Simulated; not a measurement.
# Puckered SnS monolayer in a perpendicular field

Aim: how the puckered SnS monolayer screens a field along its normal, and what the field does to its bands. A positive field points along +c.

Program: an electronic-structure code. Level of theory: plane-wave DFT, PBE-D3(BJ), built-in PAW (set soft_1); PAW set soft_1. Results are calculated unless marked as measured.

## 1. The structure

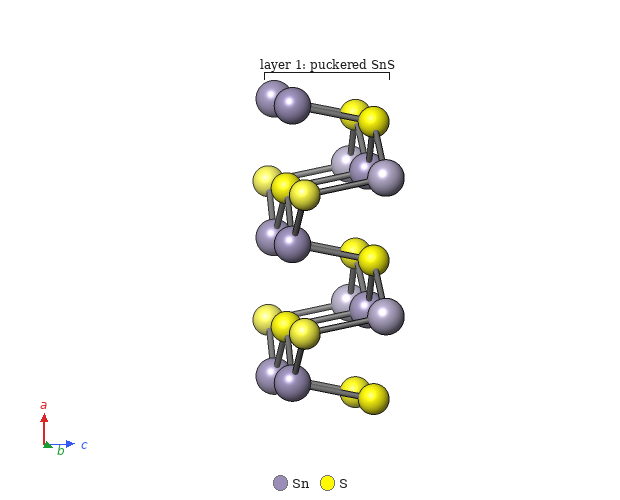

The cell as given, from the side, with the c axis across the page (tin purple, sulfur yellow). 2×1×1 cells are drawn. Some periodic images of atoms are drawn too.

The cell holds 4 atoms: 2 Sn and 2 S. Its edges and angles: a = 4.300 Å, b = 4.080 Å, c = 36.238 Å, α = 90.0°, β = 90.0°, γ = 90.0°. Vacuum lies along c.

## 2. Relaxation

The starting cell is a guess, so the in-plane lattice and the atoms are relaxed first, with the slab cut off from its images along the normal.

Input file input.yaml:

```yaml
crystal:
  lattice:
    - [4.3, 0.0, 0.0]
    - [0.0, 4.08, 0.0]
    - [0.0, 0.0, 36.2376000003]
  atoms:
    - { symbol: Sn, position: [0.06, 0.0, 0.4636068614] }
    - { symbol: S, position: [0.44, 0.5, 0.466366426] }
    - { symbol: S, position: [0.94, 0.0, 0.533633574] }
    - { symbol: Sn, position: [0.56, 0.5, 0.5363931386] }
  periodic: [true, true, false]
kpoints:
  mp_grid: { grid: [8, 8, 1] }
hamiltonian:
  xc: pbe
  dispersion: d3bj
  pseudopotentials: { kind: paw, paw: { folder: soft_1 } }
scf:
  occupations: { method: fermi_dirac, width: 0.05 }
  convergence: { dr2_threshold: 1.0e-09 }
relax:
  f_tol: 0.004
  max_steps: 90
  cell: {}
output:
  write_potential: true
  write_density: true
  volumetric_format: npy
```

Started as:

```sh
> dft run input.yaml --threads 2 --pin off --max-ram 3072MiB --backend cpu --events-out ev --progress --plain --runs-dir out
```

Numbers of over 12 decimals in the logs are rounded to 6 here.

Output:

```text
Warning: relax.cell: scf.convergence.dr2_threshold = 1e-9 eV is looser than the 2.50455619898e-10 eV advised for a relaxation that steers and ends on the stress (1e-10 eV for each atom of the cell: 4, times the square of relax.cell.stress_2d_tol = 0.05 N/m over 12.6 Å (the atoms' height at the walk's start and 5 Å past either face), 3.956e-2 GPa, over a crystal's default 0.05). What an SCF threshold leaves in a stress goes as its square root, and in the free energy as the threshold itself, and one threshold admits the most on a small cell: [figures from the program's tests cut] Set scf.convergence.dr2_threshold to 2.50455619898e-10 eV or tighter. [rest of the remark cut]
Engine: dft, aarch64-unknown-linux-gnu
Pseudopotentials: kind: paw
Pseudopotential: Sn, paw, valence charge 14, recommended cutoff 420 eV (normal), soft_1/Sn.paw
Pseudopotential: S, paw, valence charge 6, recommended cutoff 420 eV (normal), soft_1/S.paw
Functional definition: PBE
  parameter kappa = 0.804
  parameter beta = 0.066725
  exchange = pbe_x(kappa = kappa, mu = beta*pi^2/3)
  correlation = pbe_c(beta = beta)
Crystal: 4 atoms, lattice volume = 635.752 Å³
Basis set: ecut = 420 eV, 12427 PW (Γ), exchange–correlation on 60×60×486 points (8 copies of the dense FFT grid, shifted against one another)
Bands: 24, of which v1, the nominal top of the filled ones, is band 20 counted from 1 (19 counted from 0)
Symmetry: 4 space group operations
Space group: Pmn21 (ITA 31), of the structure as read, at distance tolerance 8.6e-5 Å
k-points: 25 of 64 (time reversal used)
Non-local potential: Sn, projectors of the file, l = 0: 2, l = 1: 2, l = 2: 2, l = 3: 1
Non-local potential: S, projectors of the file, l = 0: 2, l = 1: 2, l = 2: 1
PAW form: soft (Blöchl's): semilocal exchange-correlation on the pseudo side does not see the compensation charge
PAW one-centre angular grid: Sn, 590 points (default); XC on 64 Gauss nodes
PAW one-centre angular grid: S, 110 points (default); XC on 64 Gauss nodes
Initial density: superposition of atomic densities (neutral atoms: chi_scale 0, normalization atom)
Initial wavefunctions: pseudopotential atomic-orbital guess
Functional: x = pbe(κ = 0.804, μ = 0.219515), c = pbe(β = 0.066725)
SCF iter   1: F=—  HF=-13855.840025 eV  |F-HF|=—  |Δ(HF+E_count)|=         —  Δρ=1.45e-2  dr2=2.76e0  ethr=3.10e-3  ⟨swp⟩=14.2  Hψ=4545  notcnv=0
preconditioner: auto → Resta (q_TF=auto, 1.721 Å⁻¹)  ε∞=1.3  [insulator: Δε(μ)=1.950 eV  Ē_g=16.066 eV  σ=0.050 eV  W_gap=1.00  n_scr=58 (ndim 8)  ℏωp=9.3 eV  f_vac=0.790  D(μ)=0.00/eV (n_scr^D=0)  ε∞_Penn≈1.3  vacuum switching on, ρ_ref=1.9e-2 e/Å³]
SCF iter   2: F=—  HF=-13855.118685 eV  |F-HF|=—  |Δ(HF+E_count)|=   7.21e-1  Δρ=6.63e-3  dr2=2.86e-1  ethr=3.10e-3  ⟨swp⟩=4.2  Hψ=1397  notcnv=0
SCF iter   3: F=—  HF=-13855.068396 eV  |F-HF|=—  |Δ(HF+E_count)|=   5.03e-2  Δρ=2.84e-3  dr2=4.28e-2  ethr=7.16e-4  ⟨swp⟩=3.4  Hψ=1204  notcnv=0
SCF iter   4: F=—  HF=-13855.071398 eV  |F-HF|=—  |Δ(HF+E_count)|=   3.00e-3  Δρ=8.26e-4  dr2=7.90e-3  ethr=1.07e-4  ⟨swp⟩=3.2  Hψ=1215  notcnv=0
SCF iter   5: F=—  HF=-13855.070495 eV  |F-HF|=—  |Δ(HF+E_count)|=   9.03e-4  Δρ=2.37e-4  dr2=2.84e-4  ethr=1.97e-5  ⟨swp⟩=3.4  Hψ=1401  notcnv=0
SCF iter   6: F=—  HF=-13855.070515 eV  |F-HF|=—  |Δ(HF+E_count)|=   1.92e-5  Δρ=4.96e-5  dr2=1.52e-5  ethr=7.11e-7  ⟨swp⟩=3.1  Hψ=1296  notcnv=0
SCF iter   7: F=—  HF=-13855.070515 eV  |F-HF|=—  |Δ(HF+E_count)|=   7.52e-7  Δρ=1.69e-5  dr2=1.20e-6  ethr=3.81e-8  ⟨swp⟩=3.3  Hψ=1324  notcnv=0
SCF iter   8: F=—  HF=-13855.070606 eV  |F-HF|=—  |Δ(HF+E_count)|=   9.06e-5  Δρ=3.09e-6  dr2=4.10e-8  ethr=3.00e-9  ⟨swp⟩=3.3  Hψ=1220  notcnv=0
SCF iter   9: F=—  HF=-13855.070606 eV  |F-HF|=—  |Δ(HF+E_count)|=   7.74e-8  Δρ=5.95e-7  dr2=1.42e-9  ethr=1.02e-10  ⟨swp⟩=3.3  Hψ=1303  notcnv=0
SCF iter  10: F=-13855.070606 eV  HF=-13855.070606 eV  |F-HF|=1.82e-11  |Δ(HF+E_count)|=   1.33e-9  Δρ=1.39e-7  dr2=9.79e-11  ethr=2.50e-12  ⟨swp⟩=12.6  Hψ=5076  notcnv=0
SCF 1 converged in 10 iterations: F = -13855.070606 eV  dr2 = 9.79e-11
  greatest PAW one-centre occupation: 0.992 electrons in one spin orbital (limit 2), on the Sn atom at site 3 (counted from 0), in its partial waves of l = 2
relax step   1: F+E_penalty+E_count = -13855.07060599 eV  Δ(F+E_penalty+E_count) = +0.000e0 eV  max|allowed force component| = 6.262e-1 eV/Å  Δτ_max = 0.0000 Å  P = +1.926 N/m  Ω = 635.752 Å³  fix = [c, alpha, beta]  reactions: c +0.000 N/m  (10 SCF iters, accepted)
Crystal: 4 atoms, lattice volume = 637.365 Å³
Basis set: ecut = 420 eV, 12435 PW (Γ), exchange–correlation on 60×60×486 points (8 copies of the dense FFT grid, shifted against one another)
Initial density: handed on by an earlier stage of this run
Initial wavefunctions: those handed on with the density
iter 1 solved again at ethr=4.35e-4 eV; its pass at ethr=3.10e-3 eV (dr2=1.74e-1 eV) is discarded
SCF iter   1: F=—  HF=-13855.258787 eV  |F-HF|=—  |Δ(HF+E_count)|=         —  Δρ=4.00e-3  dr2=1.79e-1  ethr=4.35e-4  ⟨swp⟩=2.0  Hψ=5432  notcnv=0
preconditioner: auto → Resta (q_TF=auto, 1.720 Å⁻¹)  ε∞=1.7  [insulator: Δε(μ)=1.656 eV  Ē_g=7.948 eV  σ=0.050 eV  W_gap=1.00  n_scr=58 (ndim 8)  ℏωp=6.6 eV  f_vac=0.794  D(μ)=0.00/eV (n_scr^D=0)  ε∞_Penn≈1.7  vacuum switching on, ρ_ref=4.6e-3 e/Å³]
SCF iter   2: F=—  HF=-13855.224878 eV  |F-HF|=—  |Δ(HF+E_count)|=   3.39e-2  Δρ=2.41e-3  dr2=3.43e-2  ethr=4.35e-4  ⟨swp⟩=4.4  Hψ=1458  notcnv=0
SCF iter   3: F=—  HF=-13855.222312 eV  |F-HF|=—  |Δ(HF+E_count)|=   2.57e-3  Δρ=1.03e-3  dr2=6.66e-3  ethr=8.58e-5  ⟨swp⟩=3.7  Hψ=1259  notcnv=0
SCF iter   4: F=—  HF=-13855.222321 eV  |F-HF|=—  |Δ(HF+E_count)|=   9.62e-6  Δρ=1.84e-4  dr2=1.63e-4  ethr=1.67e-5  ⟨swp⟩=2.5  Hψ=957  notcnv=0
SCF iter   5: F=—  HF=-13855.222395 eV  |F-HF|=—  |Δ(HF+E_count)|=   7.33e-5  Δρ=4.66e-5  dr2=1.39e-5  ethr=4.08e-7  ⟨swp⟩=3.3  Hψ=1344  notcnv=0
SCF iter   6: F=—  HF=-13855.222485 eV  |F-HF|=—  |Δ(HF+E_count)|=   8.99e-5  Δρ=1.59e-5  dr2=1.84e-6  ethr=3.48e-8  ⟨swp⟩=3.5  Hψ=1310  notcnv=0
SCF iter   7: F=—  HF=-13855.222572 eV  |F-HF|=—  |Δ(HF+E_count)|=   8.72e-5  Δρ=3.84e-6  dr2=8.44e-8  ethr=4.60e-9  ⟨swp⟩=3.4  Hψ=1320  notcnv=0
SCF iter   8: F=—  HF=-13855.222572 eV  |F-HF|=—  |Δ(HF+E_count)|=   3.36e-8  Δρ=9.84e-7  dr2=6.25e-9  ethr=2.11e-10  ⟨swp⟩=2.7  Hψ=1290  notcnv=0
SCF iter   9: F=-13855.222572 eV  HF=-13855.222572 eV  |F-HF|=1.53e-10  |Δ(HF+E_count)|=   4.59e-9  Δρ=2.30e-7  dr2=4.91e-10  ethr=2.50e-12  ⟨swp⟩=13.3  Hψ=5480  notcnv=0
SCF 2 converged in 9 iterations: F = -13855.222572 eV  dr2 = 4.91e-10
[...]
preconditioner: auto → Resta (q_TF=auto, 1.720 Å⁻¹)  ε∞=1.7  [insulator: Δε(μ)=1.657 eV  Ē_g=7.955 eV  σ=0.050 eV  W_gap=1.00  n_scr=58 (ndim 8)  ℏωp=6.6 eV  f_vac=0.799  D(μ)=0.00/eV (n_scr^D=0)  ε∞_Penn≈1.7  vacuum switching on, ρ_ref=4.6e-3 e/Å³]
SCF iter   2: F=—  HF=-13855.239612 eV  |F-HF|=—  |Δ(HF+E_count)|=   1.17e-3  Δρ=3.75e-4  dr2=8.79e-4  ethr=1.31e-5  ⟨swp⟩=3.2  Hψ=1166  notcnv=0
SCF iter   3: F=—  HF=-13855.239508 eV  |F-HF|=—  |Δ(HF+E_count)|=   1.03e-4  Δρ=1.54e-4  dr2=1.87e-4  ethr=2.20e-6  ⟨swp⟩=3.0  Hψ=968  notcnv=0
SCF iter   4: F=—  HF=-13855.239498 eV  |F-HF|=—  |Δ(HF+E_count)|=   1.05e-5  Δρ=3.57e-5  dr2=6.80e-6  ethr=4.67e-7  ⟨swp⟩=2.8  Hψ=943  notcnv=0
SCF iter   5: F=—  HF=-13855.239536 eV  |F-HF|=—  |Δ(HF+E_count)|=   3.86e-5  Δρ=7.89e-6  dr2=3.30e-7  ethr=1.70e-8  ⟨swp⟩=3.1  Hψ=1293  notcnv=0
SCF iter   6: F=—  HF=-13855.239624 eV  |F-HF|=—  |Δ(HF+E_count)|=   8.74e-5  Δρ=1.48e-6  dr2=1.61e-8  ethr=8.26e-10  ⟨swp⟩=3.6  Hψ=1315  notcnv=0
SCF iter   7: F=-13855.239624 eV  HF=-13855.239624 eV  |F-HF|=7.55e-10  |Δ(HF+E_count)|=   7.44e-9  Δρ=3.81e-7  dr2=9.41e-10  ethr=2.50e-12  ⟨swp⟩=11.6  Hψ=6096  notcnv=0
SCF 3 converged in 7 iterations: F = -13855.239624 eV  dr2 = 9.41e-10
relax step   3: F+E_penalty+E_count = -13855.23962380 eV  Δ(F+E_penalty+E_count) = -1.705e-2 eV  max|allowed force component| = 7.091e-2 eV/Å  Δτ_max = 0.0336 Å  P = +0.045 N/m  Ω = 638.038 Å³  energy of the carried Pulay correction = -3.481e-5 eV  fix = [c, alpha, beta]  reactions: c +0.000 N/m  (7 SCF iters, accepted)
[...]
relax step   4: F+E_penalty+E_count = -13855.24156226 eV  Δ(F+E_penalty+E_count) = -1.938e-3 eV  max|allowed force component| = 4.258e-2 eV/Å  Δτ_max = 0.0147 Å  P = -0.101 N/m  Ω = 643.889 Å³  energy of the carried Pulay correction = -1.234e-4 eV  fix = [c, alpha, beta]  reactions: c +0.000 N/m  (7 SCF iters, accepted)
[...]
relax step   5: F+E_penalty+E_count = -13855.24234561 eV  Δ(F+E_penalty+E_count) = -7.834e-4 eV  max|allowed force component| = 6.379e-3 eV/Å  Δτ_max = 0.0109 Å  P = -0.056 N/m  Ω = 644.483 Å³  energy of the carried Pulay correction = -1.323e-4 eV  fix = [c, alpha, beta]  reactions: c +0.000 N/m  (7 SCF iters, accepted)
[...]
relax step   6: F+E_penalty+E_count = -13855.24260760 eV  Δ(F+E_penalty+E_count) = -2.620e-4 eV  max|allowed force component| = 7.806e-3 eV/Å  Δτ_max = 0.0040 Å  P = +0.040 N/m  Ω = 642.899 Å³  energy of the carried Pulay correction = -1.084e-4 eV  fix = [c, alpha, beta]  reactions: c +0.000 N/m  (6 SCF iters, accepted)
[...]
relax step   7: F+E_penalty+E_count = -13855.24268395 eV  Δ(F+E_penalty+E_count) = -7.635e-5 eV  max|allowed force component| = 1.756e-3 eV/Å  Δτ_max = 0.0018 Å  P = -0.007 N/m  Ω = 643.710 Å³  energy of the carried Pulay correction = -1.207e-4 eV  fix = [c, alpha, beta]  reactions: c +0.000 N/m  (6 SCF iters, accepted)
Initial wavefunctions: pseudopotential atomic-orbital guess (no wavefunctions were taken with the density)
iter 1 solved again at ethr=1.48e-6 eV; its pass at ethr=3.10e-3 eV (dr2=5.91e-4 eV) is discarded
SCF iter   1: F=—  HF=-13855.242544 eV  |F-HF|=—  |Δ(HF+E_count)|=         —  Δρ=1.24e-5  dr2=1.35e-7  ethr=1.48e-6  ⟨swp⟩=5.6  Hψ=6676  notcnv=0
eigensolver tolerance schedule: the retry pair's looser diagonalisation over-reported the residual by 4386.93 of it (diagonalisation noise at an unbounded share of the residual, at the tolerance the schedule requests for it); recorded, not acted on — ethr = c·dr2/N_el stays at c = 1.0e-1
SCF iter   2: F=—  HF=-13855.242732 eV  |F-HF|=—  |Δ(HF+E_count)|=   1.88e-4  Δρ=6.20e-6  dr2=6.69e-8  ethr=3.36e-10  ⟨swp⟩=5.0  Hψ=2104  notcnv=0
SCF iter   3: F=—  HF=-13855.242779 eV  |F-HF|=—  |Δ(HF+E_count)|=   4.71e-5  Δρ=2.77e-6  dr2=5.63e-9  ethr=1.67e-10  ⟨swp⟩=3.4  Hψ=1398  notcnv=0
SCF iter   4: F=-13855.242804 eV  HF=-13855.242800 eV  |F-HF|=4.65e-6  |Δ(HF+E_count)|=   2.09e-5  Δρ=8.33e-7  dr2=7.30e-10  ethr=2.50e-12  ⟨swp⟩=14.2  Hψ=6097  notcnv=0
SCF 8 converged in 4 iterations: F = -13855.242804 eV  dr2 = 7.30e-10
relax step   8: F+E_penalty+E_count = -13855.24280439 eV  Δ(F+E_penalty+E_count) = -1.204e-4 eV  max|allowed force component| = 1.793e-3 eV/Å  Δτ_max = 0.0000 Å  P = -0.007 N/m  Ω = 643.710 Å³  fix = [c, alpha, beta]  reactions: c +0.000 N/m  stress off target by 1.79e-2 N/m on what of the cell is left free  SCF on the basis re-selected at this cell (its energy is not comparable with the rows above)  (4 SCF iters)
basis re-selected at this cell: Δ(F+E_penalty+E_count) = -1.204e-4 eV, ΔP = -0.000 N/m vs the last step (what re-selecting the basis moved, of the pressure what is left beyond the Pulay correction that the steps carried, after the strain that the cell walked since its last selection, with what the two solves' SCF thresholds leave and, on support functions, any second-order correction that the steps lacked; it is no m [...]
WARN: The input density's exchange-correlation potential varies sharply where the density is thin. Do not read a vacuum level from v_tot or v_xc, or from such a field of the output density. On a cell that repeats whose density bears no net charge and no dipole along the vacuum's axis use v_es (v_loc + v_h of the components); under efield.dipole_correction with no amplitude use v_es + v_field, which holds any external [...]
SCF converged after 4 iterations
Free energy (F): -13855.242804 eV
Harris-Foulkes:  -13855.242800 eV  (|F-HF|=4.65e-6)
Internal energy: -13855.242804 eV  (E = F + TS)
E sigma→0 (E₀):  -13855.242804 eV
Fermi energy:    -3.886523 eV
--- Per-component energies (eV) ---
  E_band       = -702.766566
  E_kinetic    = 541.265479
  E_local      = -62843.016253  (includes V_loc(G=0)·N_el)
  E_nonlocal   = 359.123245
  E_hartree    = 31112.453239
  E_xc         = -427.729547
  E_vxc        = -322.884348  (∫ρ·V_xc dr)
  E_paw        = -9953.217680  (= ΣΔE_a)
  E_vpaw       = -662.164789  (= ΣTr[D̂ρ^β])
  E_aug_tail   = 0.000591  (compensation charges beyond the density's cutoff)
  E_ewald      = 27356.775461
  E_disp       = -0.897339  (pairwise vdW)
  E_smearing   = -0.000000  (= −TS)
  E_closure    = -0.000000  (closes the sum)
  Σ components = -13855.242804   (vs F -13855.242804, Δ=0.00e0)
--- Forces (eV/Å), atoms counted from 1 ---
  atom   1  Sn    -0.00041136    -0.00000000     0.00179309
  atom   2  S      0.00041403     0.00000000     0.00053288
  atom   3  S      0.00041403     0.00000000    -0.00053288
  atom   4  Sn    -0.00041136    -0.00000000    -0.00179309
  max |Σ_I F_I| component: 5.32e-6 eV/Å
--- 2D stress c σ (N/m, compression-positive) ---
        0.003185      -0.000000       0.000000
       -0.000000      -0.017873      -0.000000
        0.000000       0.000000       0.000000
  P = ½ c Tr σ = -0.0073 N/m
--- Band table (eV; the first three rows and the last of 25) ---
  k-point 0: bands = [... 16 lower, -7.5517, -6.2665, -6.1776, -4.7321, -2.9402, -1.3986, -0.9960, -0.7246]
  k-point 1: bands = [... 16 lower, -7.4302, -6.2471, -5.9437, -4.8288, -2.8039, -1.2460, -1.0826, -0.9422]
  k-point 2: bands = [... 16 lower, -7.1106, -6.1987, -5.4886, -5.1070, -2.4105, -2.3277, -1.2953, -1.0353]
  k-point 24: bands = [... 16 lower, -7.7718, -7.7718, -5.9845, -5.9845, -1.1736, -1.1736, -0.3791, -0.3791]
  the weakly bound empty levels are not read free of the cell's end (no_gap_told)
--- Relaxed structure (7 steps of the walk, 7 accepted, 1 SCFs on fresh bases) ---
  F+E_penalty+E_count = -13855.24280439 eV   max|allowed force component| = 1.793e-3 eV/Å   (the final SCF, on the basis selected at the relaxed cell)
  cell:  # Å, volume = 643.7102 Å³
    - [4.380296, 0.0, 0.0]
    - [0.0, 4.055342, 0.0]
    - [0.0, 0.0, 36.2376000003]
  atoms:
    - { symbol: Sn, position: [0.049214, 0, 0.459321] }
    - { symbol: S, position: [0.450786, 0.500000, 0.470052] }
    - { symbol: S, position: [0.950786, 0, 0.529948] }
    - { symbol: Sn, position: [0.549214, 0.500000, 0.540679] }
```

The job ended after 2 min (2 threads of Arm Neoverse V2, shared host; peak memory 0.81 GiB).

Relaxation path:

| step | energy less that of the first step (eV) | largest force component (eV/Å) | volume (Å³) |
| --- | --- | --- | --- |
| 1 | 0.0000 | 0.6262 | 635.75 |
| 2 | -0.1520 | 0.2813 | 637.36 |
| 3 | -0.1690 | 0.0709 | 638.04 |
| 4 | -0.1710 | 0.0426 | 643.89 |
| 5 | -0.1717 | 0.0064 | 644.48 |
| 6 | -0.1720 | 0.0078 | 642.90 |
| 7 | -0.1721 | 0.0018 | 643.71 |
| 8* | -0.1722 | 0.0018 | 643.71 |

Relaxation steps marked * repeat the geometry before them on a plane-wave basis chosen anew for their cell, so energy and pressure can jump there.

The run keeps the 4 symmetry operations that it works with, so distortions that break them were not tested.

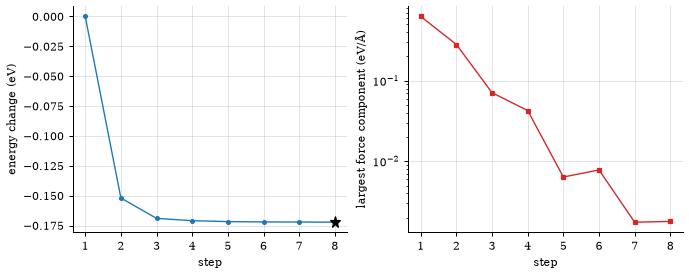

Energy and largest force along the relaxation. Stars mark steps on a basis chosen anew.

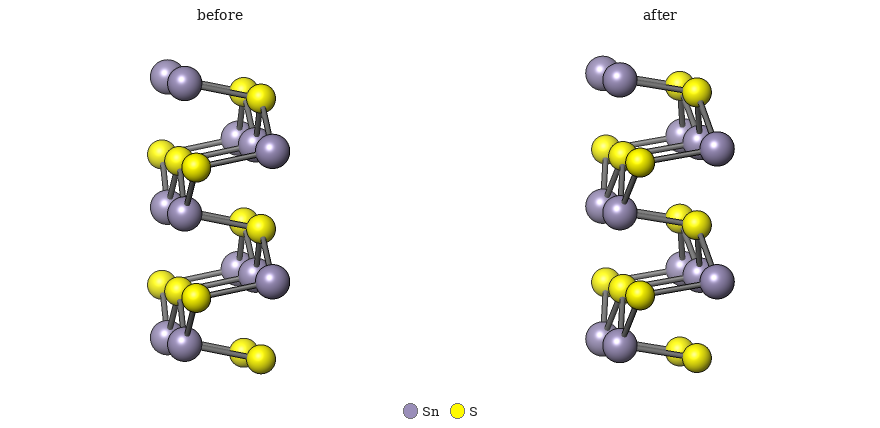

The structure before and after the relaxation, drawn at the same scale.

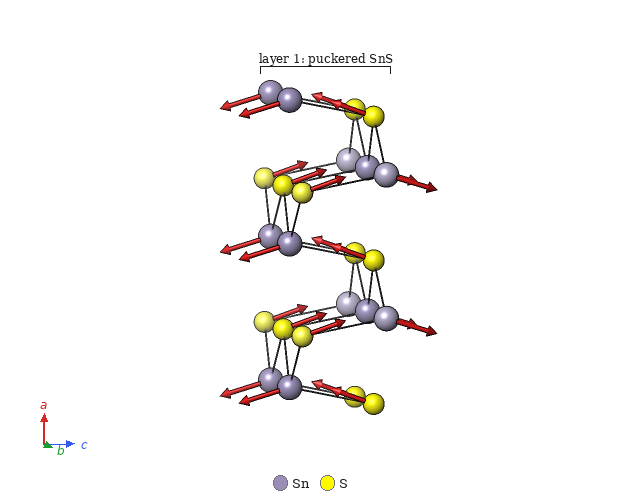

Displacements in the relaxation, exaggerated, measured against the changing cell; the longest in the cell stands for 0.16 Å. 2×1×1 cells are drawn. Some periodic images of atoms are drawn too.

| cell as run | before | after | change |
| --- | --- | --- | --- |
| a (Å) | 4.300 | 4.380 | +1.9 % |
| b (Å) | 4.080 | 4.055 | -0.6 % |

The atoms that moved most (Å, along periodic axes as changes of fractional coordinates times the final cell, across vacuum about the mean position):

| atom | dx | dy | dz | length |
| --- | --- | --- | --- | --- |
| Sn1 | -0.047 | 0.000 | -0.155 | 0.162 |
| Sn4 | -0.047 | 0.000 | 0.155 | 0.162 |
| S2 | 0.047 | 0.000 | 0.134 | 0.142 |
| S3 | 0.047 | 0.000 | -0.134 | 0.142 |

The relaxed structure:

```xyz
4
Lattice="4.3803 0.0000 0.0000 0.0000 4.0553 0.0000 0.0000 0.0000 36.2376" Properties=species:S:1:pos:R:3
Sn    0.2156    0.0000   16.6447
S     1.9746    2.0277   17.0336
S     4.1647    0.0000   19.2040
Sn    2.4057    2.0277   19.5929
```

The lattice constant a goes from 4.300 to 4.380 Å.

(Continued in part 2 of 2.)

[Logs are printed without paths, hosts, clocks, repeated set-up lines and the standing remarks that a program may print on its own settings, such as how far it seeks lower states.]

[Hosts, paths, dates, database ids (printed as entryN), source tags and the programs' standing remarks are cut or masked in the printed files.]

[Maps of the electrostatic potential energy from the program leave out the sawtooth potential of an applied field or a dipole correction, so their vacuum need not be flat; planar profiles and work functions include it.]
